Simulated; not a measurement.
C₄H₁₁In

Input

```
crystal:
  periodic: [false, false, false]
  atoms:
    - {symbol: C, position_ang: [0.263620, 1.376084, 1.579680]}
    - {symbol: C, position_ang: [0.238103, -0.089017, 1.996453]}
    - {symbol: C, position_ang: [-0.313035, -1.035855, -1.692159]}
    - {symbol: C, position_ang: [-0.149078, 0.434111, -2.057072]}
    - {symbol: In, position_ang: [-0.103452, -1.561671, 0.418506]}
    - {symbol: H, position_ang: [0.444126, 2.047402, 2.437791]}
    - {symbol: H, position_ang: [1.053289, 1.583558, 0.840031]}
    - {symbol: H, position_ang: [-0.686944, 1.693476, 1.121512]}
    - {symbol: H, position_ang: [-0.538951, -0.270665, 2.759608]}
    - {symbol: H, position_ang: [1.187106, -0.378562, 2.481726]}
    - {symbol: H, position_ang: [-0.214286, -3.248487, 0.868116]}
    - {symbol: H, position_ang: [0.413034, -1.663305, -2.238405]}
    - {symbol: H, position_ang: [-1.304256, -1.411934, -2.001913]}
    - {symbol: H, position_ang: [-0.273552, 0.607987, -3.140527]}
    - {symbol: H, position_ang: [-0.884987, 1.073704, -1.544184]}
    - {symbol: H, position_ang: [0.846364, 0.820372, -1.784866]}
basis:
  gaussian:
    orbitals: def2-SVPD
hamiltonian:
  xc: {name: PBE0}
output:
  forces: true
  orbitals: {seedname: orbitals}
```

Run with:

```sh
dft run input.yaml --threads 2 --pin off --max-ram 6090MiB --events-out events.jsonl --progress --plain --runs-dir runs
```

Geometry: PBE0-D4/def2-SVP; core potentials replace the inner electrons of In.

Method: isolated molecule in a Gaussian basis; Kohn-Sham density functional theory, functional PBE0.

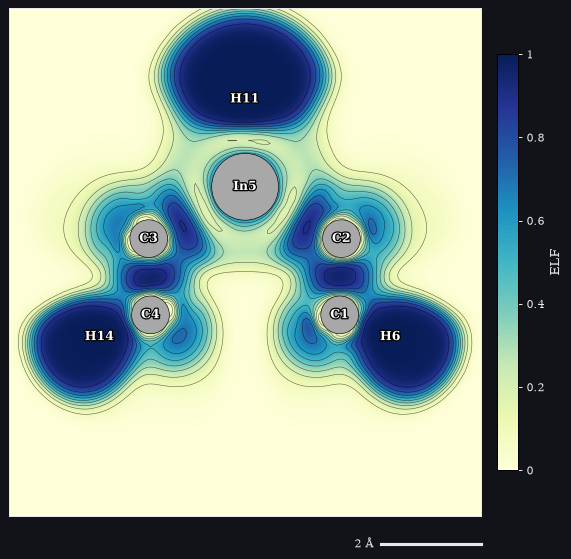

Figure 1. ELF on the plane of atoms C2, In5 and H11. Grey discs cover the atomic cores.

Q: Describe what can be read from this map.

A: Atoms in the plane: C, In and H.
C–C (1.52 Å): the ELF peaks at about 0.95 between the atoms (a covalent bond).
C–In (2.19 Å): the ELF peaks at about 0.90 in the valence shell of C, 0.7 Å from its nucleus, and drops to about 0.20 between the two atoms.
C–H (1.10 Å): the ELF climbs to about 1 towards the hydrogen, as it does in any bond to H (an ordinary covalent bond to hydrogen).
In–H (1.75 Å): the ELF climbs to about 1 towards the hydrogen.

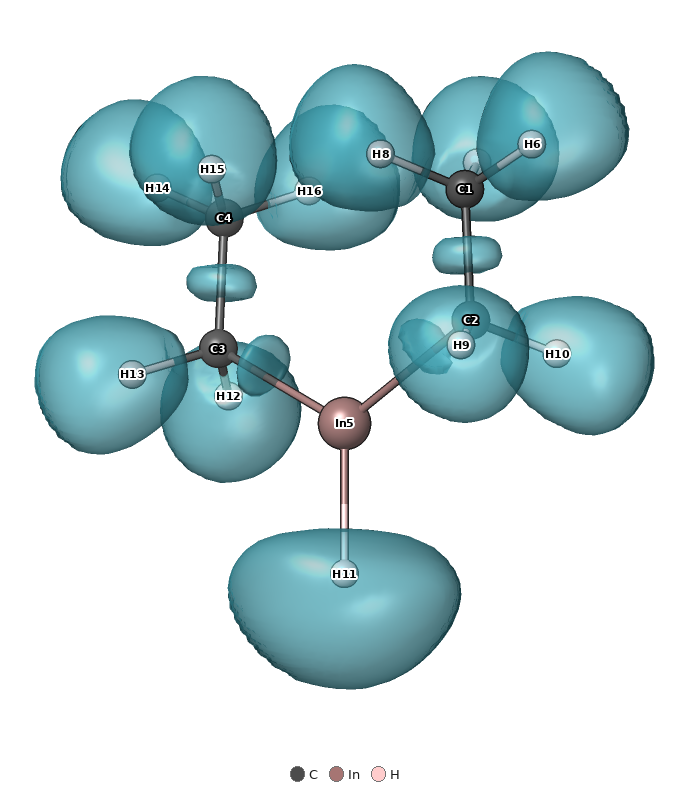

Figure 2. Isosurface of the electron localisation function at 0.85 (cyan), seen at an oblique angle. Only the valence region is drawn (cores and ρ < 0.01 e/Å³ removed).

Q: What do the ELF domains correspond to?

A: The surface consists of two regions between bonded C–C atoms (shared pairs), eleven regions around hydrogen nuclei and two lobes of the valence shell of C pointing towards In (polar bonds).

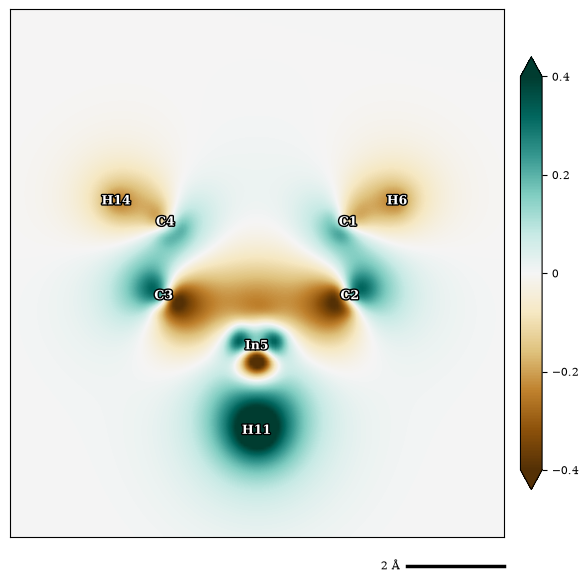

Figure 3. The HOMO−1 on the plane of atoms C2, In5 and C3 (values in Å⁻³ᐟ²; the overall sign is arbitrary).

Q: Describe this orbital and give its energy.

A: It lies mainly on H11 (about 30 %), In5 (about 30 %), C2 (about 10 %) and C3 (about 10 %). Its energy is −7.20 eV.

The run behind this (16 atoms in its input) took 9.6 s (wall time) on 2 threads of Arm Neoverse V1. The host was shared, so the time is rough. The program was a development build.
